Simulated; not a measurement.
# Geometry relaxation of Cs₂C₃ (part 1 of 3)

Cs₂C₃ (R-3m, 5 atoms in the cell), computed with DFT PBE, scalar-relativistic, plane waves, PAW, spin-polarised.

The structure was made by swapping elements on the sites of another compound; it need not be a known phase. It belongs to a series of runs on one base structure; here: tetradymite type (R-3m, No. 166).

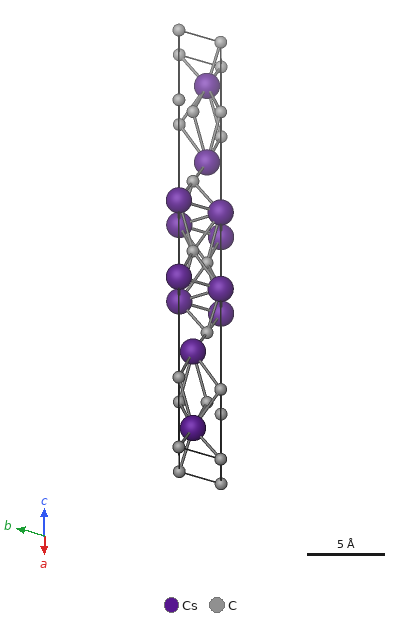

The structure as given in the input (ball-and-stick view of the cell 3 times as large as that of the calculation, set on its symmetry axes, seen at an oblique angle).

## Input file
```yaml
crystal:
  lattice:
    - [1.5626990641, 0.9022247253, 10.5441704942]
    - [-1.5626990641, 0.9022247253, 10.5441704942]
    - [0.0, -1.8044494506, 10.5441704942]
  atoms:
    - { symbol: Cs, position: [0.4082777777, 0.4082777777, 0.4082777777] }
    - { symbol: Cs, position: [0.5917222223, 0.5917222223, 0.5917222223] }
    - { symbol: C, position: [0.0, 0.0, 0.0], spin: 0.44 }
    - { symbol: C, position: [0.1672850544, 0.1672850544, 0.1672850544] }
    - { symbol: C, position: [0.8327149456, 0.8327149456, 0.8327149456] }
basis:
  ecutwfc: 420
kpoints:
  mp_grid: { grid: [12, 12, 12] }
hamiltonian:
  xc: pbe
scf:
  occupations: { method: gaussian, width: 0.1 }
output:
  forces: true
  stress: true
  eigenvalues: true
  populations: true
  write_density: true
  write_potential: true
  elf: true
  volumetric_format: npy
magnetization:
  spin_polarized: true
relax:
  adjacent_minimum: "off"
  f_tol: 0.01
  max_steps: 80
  cell: { stress_tol: 0.05 }
```

Machine: 1 thread of Arm Neoverse V2, 112 GiB of memory available, shared host.

Launch command:
```bash
dft run input.yaml --threads 1 --pin off --max-ram 2560MiB --backend cpu --events-out ev --progress --plain --runs-dir out
```

## The program's output
```
basis.fft_grid_basis auto: the FFT boxes are laid along the combinations [[1, -1, 0], [0, 1, 0], [0, -1, 1]] of the cell's own vectors, 3.125, 10.697 and 3.125 Å long. The dense box has 24×72×24 points. Along the cell's own vectors, as sized, it would have 72×72×72, 9.00 times as many. Of the 12 symmetry operations that the crystal satisfies within crystal.symmetry.tolerance (time reversal apart; of a slab, those that keep its plane) the dense box along the cell's own vectors carries 12, and the one as laid loses 8 of those. basis.fft_grid_basis: typed keeps the cell's own vectors: state it where this run's energies or levels are differenced outside the engine with another run's, or held beside a run that keeps those vectors. Those combinations have planes normal to reciprocal vector 3, as the cell's own vectors have. Each planar average written beside output.write_density, output.write_potential has a row for each plane of the box: 24. The volumetric files lie along those combinations, not along the cell's own vectors: a cube or XSF file states them, and fields.json those of NumPy files.
Engine: dft, aarch64-unknown-linux-gnu
Pseudopotentials: kind: paw
Pseudopotential: Cs, paw, valence charge 9, recommended cutoff 420 eV (normal), Cs.paw
Pseudopotential: C, paw, valence charge 4, recommended cutoff 420 eV (normal), C.paw
Functional definition: PBE
  parameter kappa = 0.804
  parameter beta = 0.06672455060314922
  exchange = pbe_x(kappa = kappa, mu = beta*pi^2/3)
  correlation = pbe_c(beta = beta)
Crystal: 5 atoms, lattice volume = 89.198 Å³
Basis set: ecut = 420 eV, 1733 PW (Γ), FFT grids on a1−a2, a2, −a2+a3, exchange–correlation on 48×144×48 points (8 copies of the dense FFT grid, shifted against one another)
Bands: 21, of which v1, the nominal top of the filled ones, is band 15 counted from 1 (14 counted from 0)
Symmetry: 12 space group operations
Space group: R-3m (ITA 166), of the structure as read, at distance tolerance 4.5e-5 Å
Magnetic group: BNS 166.97 (UNI 1327), of the structure as read, at distance tolerance 4.5e-5 Å
k-points: 189 of 1728
Non-local potential: Cs, projectors of the file, l = 0: 3, l = 1: 2, l = 2: 2, l = 3: 2
Non-local potential: C, projectors of the file, l = 0: 2, l = 1: 2, l = 2: 1
PAW form: soft (Blöchl's): semilocal exchange-correlation on the pseudo side does not see the compensation charge
PAW one-centre angular grid: Cs, 194 points (default); XC on 64 Gauss nodes
PAW one-centre angular grid: C, 110 points (default); XC on 64 Gauss nodes
Initial density: superposition of atomic densities (chi_scale 0.1, normalization cell, long waves 23 % of neutral atoms (reshape's long-wave potential 1.23 eV rms, cloud 3.20 Å wide))
Starting moments: Σ|m| = 0.44 μB on 1 of 5 sites
Initial wavefunctions: pseudopotential atomic-orbital guess
Functional: x = pbe(κ = 0.804, μ = 0.2195149727645171), c = pbe(β = 0.06672455060314922)
SCF iter   1: F=—  HF=-12095.139816 eV  |F-HF|=—  |Δ(HF+E_count)|=         —  Δρ=8.74e-2 (↑7.86e-2 ↓8.74e-2)  dr2=2.75e2  dr2_m=3.84e-2  M=0.027 μB ∫|m|=0.133 μB  β_m=0.30  ethr=3.10e-3  ⟨swp⟩=10.9  Hψ=54197  notcnv=0
preconditioner: auto → none  [metal: Δε(μ)=0.005 eV  Ē_g=10.093 eV  σ=0.100 eV  W_gap=0.03  n_scr=6 (ndim 8)  ℏωp=20.0 eV  f_vac=0.000  D(μ)=2.55/eV (n_scr^D=6)  sad-step TF]
SCF iter   2: F=—  HF=-12086.276860 eV  |F-HF|=—  |Δ(HF+E_count)|=    8.86e0  Δρ=2.94e-2 (↑2.94e-2 ↓2.83e-2)  dr2=2.57e1  dr2_m=7.76e-3  M=0.143 μB ∫|m|=0.175 μB  β_m=0.30  ethr=3.10e-3  ⟨swp⟩=3.3  Hψ=18035  notcnv=0  defer=366
SCF iter   3: F=—  HF=-12082.626196 eV  |F-HF|=—  |Δ(HF+E_count)|=    3.65e0  Δρ=1.73e-2 (↑1.73e-2 ↓1.60e-2)  dr2=8.66e-1  dr2_m=3.93e-3  M=0.325 μB ∫|m|=0.327 μB  β_m=1.00  ethr=3.10e-3  ⟨swp⟩=4.5  Hψ=22535  notcnv=0  defer=456
SCF iter   4: F=—  HF=-12082.589229 eV  |F-HF|=—  |Δ(HF+E_count)|=   3.70e-2  Δρ=1.40e-2 (↑1.29e-2 ↓1.40e-2)  dr2=1.83e0  dr2_m=6.00e-3  M=0.435 μB ∫|m|=0.437 μB  β_m=1.00  ethr=2.89e-3  ⟨swp⟩=3.3  Hψ=14739  notcnv=0  defer=433
SCF iter   5: F=—  HF=-12082.518784 eV  |F-HF|=—  |Δ(HF+E_count)|=   7.04e-2  Δρ=6.65e-3 (↑6.65e-3 ↓6.23e-3)  dr2=3.94e-1  dr2_m=6.69e-4  M=0.396 μB ∫|m|=0.405 μB  β_m=0.30  ethr=2.89e-3  ⟨swp⟩=3.0  Hψ=13640  notcnv=0  defer=413
SCF iter   6: F=—  HF=-12082.502408 eV  |F-HF|=—  |Δ(HF+E_count)|=   1.64e-2  Δρ=4.20e-3 (↑4.20e-3 ↓2.64e-3)  dr2=3.93e-2  dr2_m=1.79e-3  M=0.457 μB ∫|m|=0.462 μB  β_m=1.00  ethr=1.31e-3  ⟨swp⟩=1.1  Hψ=7964  notcnv=0  defer=408
SCF iter   7: F=—  HF=-12082.506029 eV  |F-HF|=—  |Δ(HF+E_count)|=   3.62e-3  Δρ=1.98e-3 (↑9.87e-4 ↓1.98e-3)  dr2=2.39e-3  dr2_m=1.45e-3  M=0.502 μB ∫|m|=0.507 μB  β_m=1.00  ethr=1.31e-4  ⟨swp⟩=2.2  Hψ=9635  notcnv=0  defer=407
SCF iter   8: F=—  HF=-12082.508001 eV  |F-HF|=—  |Δ(HF+E_count)|=   1.97e-3  Δρ=1.37e-3 (↑4.78e-4 ↓1.37e-3)  dr2=4.36e-3  dr2_m=4.12e-4  M=0.522 μB ∫|m|=0.529 μB  β_m=1.00  ethr=7.96e-6  ⟨swp⟩=2.1  Hψ=11840  notcnv=0  defer=398
SCF iter   9: F=—  HF=-12082.509722 eV  |F-HF|=—  |Δ(HF+E_count)|=   1.72e-3  Δρ=9.39e-4 (↑8.34e-4 ↓9.39e-4)  dr2=8.76e-3  dr2_m=1.48e-5  M=0.509 μB ∫|m|=0.520 μB  β_m=0.30  ethr=7.96e-6  ⟨swp⟩=2.2  Hψ=13140  notcnv=0  defer=396
SCF iter  10: F=—  HF=-12082.508886 eV  |F-HF|=—  |Δ(HF+E_count)|=   8.36e-4  Δρ=5.77e-4 (↑1.94e-4 ↓5.77e-4)  dr2=1.17e-3  dr2_m=7.56e-5  M=0.525 μB ∫|m|=0.534 μB  β_m=1.00  ethr=7.96e-6  ⟨swp⟩=2.1  Hψ=13402  notcnv=0  defer=378
SCF iter  11: F=—  HF=-12082.509060 eV  |F-HF|=—  |Δ(HF+E_count)|=   1.74e-4  Δρ=2.75e-4 (↑1.04e-4 ↓2.75e-4)  dr2=3.22e-4  dr2_m=1.26e-5  M=0.527 μB ∫|m|=0.537 μB  β_m=1.00  ethr=3.90e-6  ⟨swp⟩=1.6  Hψ=7982  notcnv=0  defer=377
SCF iter  12: F=—  HF=-12082.509166 eV  |F-HF|=—  |Δ(HF+E_count)|=   1.06e-4  Δρ=1.07e-4 (↑9.67e-5 ↓1.07e-4)  dr2=1.33e-4  dr2_m=4.94e-7  M=0.524 μB ∫|m|=0.535 μB  β_m=0.30  ethr=1.07e-6  ⟨swp⟩=2.0  Hψ=9192  notcnv=0  defer=377
Mixer restart at iter 12: flushing history
spin-set hold released at iteration 12 (site moments contracting): the magnetisation degrees of freedom join the quasi-Newton model from the next iteration; the mixer history was flushed
SCF iter  13: F=—  HF=-12082.509361 eV  |F-HF|=—  |Δ(HF+E_count)|=   1.95e-4  Δρ=3.70e-4 (↑2.42e-4 ↓3.70e-4)  dr2=2.60e-3  dr2_m=1.00e-5  M=0.531 μB ∫|m|=0.541 μB  β_m=0.19  ethr=4.44e-7  ⟨swp⟩=2.0  Hψ=11391  notcnv=0  defer=377  recentre
SCF iter  14: F=—  HF=-12082.509218 eV  |F-HF|=—  |Δ(HF+E_count)|=   1.44e-4  Δρ=6.95e-5 (↑6.95e-5 ↓5.57e-5)  dr2=4.12e-5  dr2_m=3.48e-7  M=0.525 μB ∫|m|=0.536 μB  β_m=0.13  ethr=4.44e-7  ⟨swp⟩=2.0  Hψ=11171  notcnv=0  defer=377
SCF iter  15: F=—  HF=-12082.509269 eV  |F-HF|=—  |Δ(HF+E_count)|=   5.15e-5  Δρ=3.75e-5 (↑3.75e-5 ↓1.87e-5)  dr2=5.16e-7  dr2_m=5.53e-7  M=0.526 μB ∫|m|=0.537 μB  β_m=0.27  ethr=1.37e-7  ⟨swp⟩=1.3  Hψ=7734  notcnv=0  defer=377
SCF iter  16: F=—  HF=-12082.509297 eV  |F-HF|=—  |Δ(HF+E_count)|=   2.78e-5  Δρ=3.09e-5 (↑1.26e-5 ↓3.09e-5)  dr2=4.55e-7  dr2_m=3.38e-7  M=0.526 μB ∫|m|=0.537 μB  β_m=0.45  ethr=1.72e-9  ⟨swp⟩=2.5  Hψ=12848  notcnv=0  defer=377
SCF iter  17: F=—  HF=-12082.509297 eV  |F-HF|=—  |Δ(HF+E_count)|=   3.93e-7  Δρ=1.66e-5 (↑1.03e-5 ↓1.66e-5)  dr2=2.56e-7  dr2_m=1.33e-7  M=0.527 μB ∫|m|=0.537 μB  β_m=0.50  ethr=1.52e-9  ⟨swp⟩=2.0  Hψ=10707  notcnv=0  defer=377
SCF iter  18: F=—  HF=-12082.509298 eV  |F-HF|=—  |Δ(HF+E_count)|=   1.65e-7  Δρ=5.85e-6 (↑4.45e-6 ↓5.85e-6)  dr2=2.21e-8  dr2_m=2.10e-8  M=0.527 μB ∫|m|=0.538 μB  β_m=0.71  ethr=3.33e-10  ⟨swp⟩=13.6  Hψ=69476  notcnv=0
iter 19 did not close the SCF: its close was put off until two iterations running show no level that it waits for move by more than its bar (scf_convergence_deferred on its scf_iter line)
SCF iter  19: F=-12082.509298 eV  HF=-12082.509298 eV  |F-HF|=4.15e-10  |Δ(HF+E_count)|=   5.03e-8  Δρ=6.06e-7 (↑5.34e-7 ↓6.06e-7)  dr2=8.55e-10  dr2_m=1.75e-10  M=0.527 μB ∫|m|=0.538 μB  β_m=0.66  ethr=7.38e-11  ⟨swp⟩=7.6  Hψ=41323  notcnv=0
SCF iter  20: F=-12082.509298 eV  HF=-12082.509298 eV  |F-HF|=1.82e-12  |Δ(HF+E_count)|=  1.27e-10  Δρ=2.88e-7 (↑2.16e-7 ↓2.88e-7)  dr2=7.80e-11  dr2_m=4.07e-11  M=0.527 μB ∫|m|=0.538 μB  ethr=2.85e-12  ⟨swp⟩=4.1  Hψ=38478  notcnv=0
SCF 1 converged in 20 iterations: F = -12082.509298 eV  dr2 = 7.80e-11
  greatest PAW one-centre occupation: 0.927 electrons in one spin orbital (limit 2), on the Cs atom at site 1 (counted from 0), in its partial waves of l = 0
relax step   1: F+E_penalty+E_count = -12082.50929761 eV  Δ(F+E_penalty+E_count) = +0.000e0 eV  max|allowed force component| = 5.210e-2 eV/Å  Δτ_max = 0.0000 Å  P = -0.949 GPa  Ω = 89.198 Å³  (20 SCF iters, dr2 threshold 1.00e-7 eV, accepted)
Crystal: 5 atoms, lattice volume = 88.290 Å³
Basis set: ecut = 420 eV, 1709 PW (Γ), FFT grids on a1−a2, a2, −a2+a3, exchange–correlation on 48×144×48 points (8 copies of the dense FFT grid, shifted against one another)
Initial density: handed on by an earlier stage of this run
Starting moments: Σ|m| = 0.44 μB on 1 of 5 sites; this step starts from the density that it was given
Initial wavefunctions: those handed on with the density
SCF iter   1: F=—  HF=-12082.639739 eV  |F-HF|=—  |Δ(HF+E_count)|=         —  Δρ=1.09e-2 (↑9.35e-3 ↓1.09e-2)  dr2=2.79e0  dr2_m=5.81e-3  M=0.412 μB ∫|m|=0.437 μB  β_m=0.30  ethr=3.10e-3  ⟨swp⟩=9.3  Hψ=40842  notcnv=0
preconditioner: auto → none  [metal: Δε(μ)=0.008 eV  Ē_g=10.085 eV  σ=0.100 eV  W_gap=0.05  n_scr=6 (ndim 8)  ℏωp=20.2 eV  f_vac=0.000  D(μ)=2.37/eV (n_scr^D=6)]
SCF iter   2: F=—  HF=-12086.924774 eV  |F-HF|=—  |Δ(HF+E_count)|=    4.29e0  Δρ=6.38e-2 (↑6.38e-2 ↓5.53e-2)  dr2=1.19e2  dr2_m=4.10e-2  M=0.252 μB ∫|m|=0.253 μB  β_m=0.15  ethr=3.10e-3  ⟨swp⟩=3.1  Hψ=16738  notcnv=0  defer=520  recentre
SCF iter   3: F=—  HF=-12082.524100 eV  |F-HF|=—  |Δ(HF+E_count)|=    4.40e0  Δρ=3.11e-3 (↑2.06e-3 ↓3.11e-3)  dr2=1.65e-1  dr2_m=9.07e-4  M=0.443 μB ∫|m|=0.459 μB  β_m=0.15  ethr=3.10e-3  ⟨swp⟩=3.0  Hψ=16599  notcnv=0  defer=247
SCF iter   4: F=—  HF=-12082.515878 eV  |F-HF|=—  |Δ(HF+E_count)|=   8.22e-3  Δρ=7.48e-4 (↑7.48e-4 ↓7.32e-4)  dr2=5.92e-3  dr2_m=8.28e-5  M=0.479 μB ∫|m|=0.491 μB  β_m=0.29  ethr=5.50e-4  ⟨swp⟩=1.3  Hψ=11108  notcnv=0  defer=289
SCF iter   5: F=—  HF=-12082.514842 eV  |F-HF|=—  |Δ(HF+E_count)|=   1.04e-3  Δρ=3.71e-4 (↑3.71e-4 ↓2.37e-4)  dr2=2.57e-4  dr2_m=2.33e-5  M=0.488 μB ∫|m|=0.499 μB  β_m=0.35  ethr=1.97e-5  ⟨swp⟩=2.1  Hψ=10146  notcnv=0  defer=289
SCF iter   6: F=—  HF=-12082.514840 eV  |F-HF|=—  |Δ(HF+E_count)|=   1.34e-6  Δρ=1.68e-4 (↑1.68e-4 ↓1.48e-4)  dr2=8.26e-5  dr2_m=1.07e-5  M=0.489 μB ∫|m|=0.499 μB  β_m=0.50  ethr=8.58e-7  ⟨swp⟩=2.1  Hψ=12125  notcnv=0  defer=289
SCF iter   7: F=—  HF=-12082.514852 eV  |F-HF|=—  |Δ(HF+E_count)|=   1.22e-5  Δρ=6.45e-5 (↑5.75e-5 ↓6.45e-5)  dr2=1.52e-6  dr2_m=2.64e-6  M=0.487 μB ∫|m|=0.498 μB  β_m=0.61  ethr=2.75e-7  ⟨swp⟩=2.1  Hψ=9730  notcnv=0  defer=289
SCF iter   8: F=—  HF=-12082.514855 eV  |F-HF|=—  |Δ(HF+E_count)|=   2.89e-6  Δρ=3.67e-5 (↑3.67e-5 ↓3.28e-5)  dr2=1.42e-6  dr2_m=8.94e-7  M=0.487 μB ∫|m|=0.498 μB  β_m=0.69  ethr=1.67e-9  ⟨swp⟩=13.0  Hψ=62632  notcnv=0
SCF iter   9: F=—  HF=-12082.514856 eV  |F-HF|=—  |Δ(HF+E_count)|=   7.96e-7  Δρ=2.35e-5 (↑2.35e-5 ↓2.22e-5)  dr2=6.03e-7  dr2_m=3.73e-7  M=0.487 μB ∫|m|=0.498 μB  β_m=0.84  ethr=4.72e-9  ⟨swp⟩=1.8  Hψ=8559  notcnv=0
SCF iter  10: F=—  HF=-12082.514857 eV  |F-HF|=—  |Δ(HF+E_count)|=   6.42e-7  Δρ=1.65e-5 (↑8.28e-6 ↓1.65e-5)  dr2=1.96e-6  dr2_m=5.63e-8  M=0.487 μB ∫|m|=0.498 μB  β_m=0.78  ethr=1.67e-9  ⟨swp⟩=9.2  Hψ=53286  notcnv=0
SCF iter  11: F=—  HF=-12082.514857 eV  |F-HF|=—  |Δ(HF+E_count)|=   2.31e-9  Δρ=9.69e-6 (↑4.61e-6 ↓9.69e-6)  dr2=8.89e-7  dr2_m=2.20e-8  M=0.487 μB ∫|m|=0.498 μB  β_m=0.72  ethr=2.01e-9  ⟨swp⟩=1.5  Hψ=7770  notcnv=0
SCF iter  12: F=-12082.514857 eV  HF=-12082.514857 eV  |F-HF|=2.13e-7  |Δ(HF+E_count)|=   1.35e-8  Δρ=2.99e-6 (↑2.99e-6 ↓2.99e-6)  dr2=2.21e-7  dr2_m=3.54e-10  M=0.487 μB ∫|m|=0.498 μB  ethr=1.67e-9  ⟨swp⟩=7.7  Hψ=42769  notcnv=0
SCF 2 converged in 12 iterations: F = -12082.514857 eV  dr2 = 2.21e-7
relax step   2: F+E_penalty+E_count = -12082.51485660 eV  Δ(F+E_penalty+E_count) = -5.559e-3 eV  max|allowed force component| = 9.404e-2 eV/Å  Δτ_max = 0.0476 Å  P = +0.051 GPa  Ω = 88.290 Å³  energy of the carried Pulay correction = +9.437e-4 eV  (12 SCF iters, dr2 threshold 5.00e-7 eV, accepted)
Crystal: 5 atoms, lattice volume = 88.210 Å³
iter 1 solved again at ethr=1.46e-3 eV; its pass at ethr=3.10e-3 eV (dr2=4.39e-1 eV) is discarded
SCF iter   1: F=—  HF=-12082.543957 eV  |F-HF|=—  |Δ(HF+E_count)|=         —  Δρ=4.82e-3 (↑3.10e-3 ↓4.82e-3)  dr2=4.42e-1  dr2_m=8.52e-4  M=0.542 μB ∫|m|=0.551 μB  β_m=0.30  ethr=1.46e-3  ⟨swp⟩=1.0  Hψ=46192  notcnv=0
preconditioner: auto → none  [metal: Δε(μ)=0.001 eV  Ē_g=10.099 eV  σ=0.100 eV  W_gap=0.01  n_scr=6 (ndim 8)  ℏωp=20.2 eV  f_vac=0.000  D(μ)=2.23/eV (n_scr^D=6)]
SCF iter   2: F=—  HF=-12083.041043 eV  |F-HF|=—  |Δ(HF+E_count)|=   4.97e-1  Δρ=2.02e-2 (↑1.65e-2 ↓2.02e-2)  dr2=9.45e0  dr2_m=1.66e-2  M=0.287 μB ∫|m|=0.334 μB  β_m=0.17  ethr=1.46e-3  ⟨swp⟩=3.3  Hψ=17635  notcnv=0  defer=96  recentre
SCF iter   3: F=—  HF=-12082.517040 eV  |F-HF|=—  |Δ(HF+E_count)|=   5.24e-1  Δρ=7.18e-4 (↑5.64e-4 ↓7.18e-4)  dr2=8.01e-3  dr2_m=3.63e-5  M=0.506 μB ∫|m|=0.516 μB  β_m=0.21  ethr=1.46e-3  ⟨swp⟩=2.6  Hψ=14271  notcnv=0  defer=419
SCF iter   4: F=—  HF=-12082.516897 eV  |F-HF|=—  |Δ(HF+E_count)|=   1.43e-4  Δρ=3.88e-4 (↑2.49e-4 ↓3.88e-4)  dr2=2.17e-3  dr2_m=1.14e-5  M=0.493 μB ∫|m|=0.505 μB  β_m=0.36  ethr=2.67e-5  ⟨swp⟩=1.2  Hψ=11112  notcnv=0  defer=400
SCF iter   5: F=—  HF=-12082.516910 eV  |F-HF|=—  |Δ(HF+E_count)|=   1.30e-5  Δρ=3.08e-4 (↑2.63e-4 ↓3.08e-4)  dr2=1.55e-3  dr2_m=1.59e-5  M=0.504 μB ∫|m|=0.514 μB  β_m=0.29  ethr=7.22e-6  ⟨swp⟩=1.8  Hψ=7973  notcnv=0  defer=400
SCF iter   6: F=—  HF=-12082.516878 eV  |F-HF|=—  |Δ(HF+E_count)|=   3.17e-5  Δρ=2.58e-4 (↑2.07e-4 ↓2.58e-4)  dr2=1.07e-3  dr2_m=1.10e-5  M=0.503 μB ∫|m|=0.514 μB  β_m=0.64  ethr=5.16e-6  ⟨swp⟩=1.0  Hψ=7497  notcnv=0  defer=400
SCF iter   7: F=—  HF=-12082.516840 eV  |F-HF|=—  |Δ(HF+E_count)|=   3.78e-5  Δρ=1.20e-4 (↑1.07e-4 ↓1.20e-4)  dr2=2.31e-4  dr2_m=3.18e-6  M=0.502 μB ∫|m|=0.513 μB  β_m=0.82  ethr=3.57e-6  ⟨swp⟩=1.0  Hψ=7497  notcnv=0  defer=400
SCF iter   8: F=—  HF=-12082.516831 eV  |F-HF|=—  |Δ(HF+E_count)|=   9.19e-6  Δρ=4.11e-5 (↑3.80e-5 ↓4.11e-5)  dr2=2.38e-5  dr2_m=4.67e-7  M=0.502 μB ∫|m|=0.513 μB  β_m=0.82  ethr=7.70e-7  ⟨swp⟩=1.1  Hψ=7571  notcnv=0  defer=400
SCF iter   9: F=—  HF=-12082.516831 eV  |F-HF|=—  |Δ(HF+E_count)|=   6.42e-7  Δρ=1.82e-5 (↑1.82e-5 ↓1.73e-5)  dr2=5.27e-6  dr2_m=1.05e-7  M=0.503 μB ∫|m|=0.514 μB  β_m=0.91  ethr=7.95e-8  ⟨swp⟩=1.3  Hψ=7624  notcnv=0  defer=400
iter 10 did not close the SCF: its close was put off for a magnetic moment that had not settled (scf_convergence_deferred on its scf_iter line)
SCF iter  10: F=-12082.516830 eV  HF=-12082.516830 eV  |F-HF|=1.71e-7  |Δ(HF+E_count)|=   9.35e-8  Δρ=5.81e-6 (↑3.21e-6 ↓5.81e-6)  dr2=1.95e-7  dr2_m=1.40e-8  M=0.503 μB ∫|m|=0.514 μB  β_m=0.90  ethr=1.67e-9  ⟨swp⟩=11.6  Hψ=54635  notcnv=0
iter 11 did not close the SCF: its close was put off for a magnetic moment that had not settled (scf_convergence_deferred on its scf_iter line)
SCF iter  11: F=-12082.516830 eV  HF=-12082.516830 eV  |F-HF|=1.62e-8  |Δ(HF+E_count)|=   1.91e-8  Δρ=3.04e-6 (↑1.24e-6 ↓3.04e-6)  dr2=2.14e-8  dr2_m=2.01e-9  M=0.503 μB ∫|m|=0.514 μB  β_m=0.78  ethr=6.49e-10  ⟨swp⟩=5.5  Hψ=45152  notcnv=0
SCF iter  12: F=-12082.516830 eV  HF=-12082.516830 eV  |F-HF|=1.19e-8  |Δ(HF+E_count)|=  3.55e-10  Δρ=1.00e-6 (↑1.00e-6 ↓7.02e-7)  dr2=1.27e-8  dr2_m=7.62e-11  M=0.503 μB ∫|m|=0.514 μB  ethr=7.12e-11  ⟨swp⟩=5.1  Hψ=42976  notcnv=0
SCF 3 converged in 12 iterations: F = -12082.516830 eV  dr2 = 1.27e-8
relax step   3: F+E_penalty+E_count = -12082.51683046 eV  Δ(F+E_penalty+E_count) = -1.974e-3 eV  max|allowed force component| = 3.066e-2 eV/Å  Δτ_max = 0.0283 Å  P = +0.038 GPa  Ω = 88.210 Å³  energy of the carried Pulay correction = +1.027e-3 eV  (12 SCF iters, dr2 threshold 5.00e-7 eV, accepted)
Crystal: 5 atoms, lattice volume = 88.240 Å³
iter 1 solved again at ethr=5.48e-5 eV; its pass at ethr=3.10e-3 eV (dr2=1.64e-2 eV) is discarded
```

Time and hardware: the PBE cell relaxation behind this (5 atoms in its input) took 6.4 min of wall time on one thread of Arm Neoverse V2. The machine was shared, and the program was a development build.
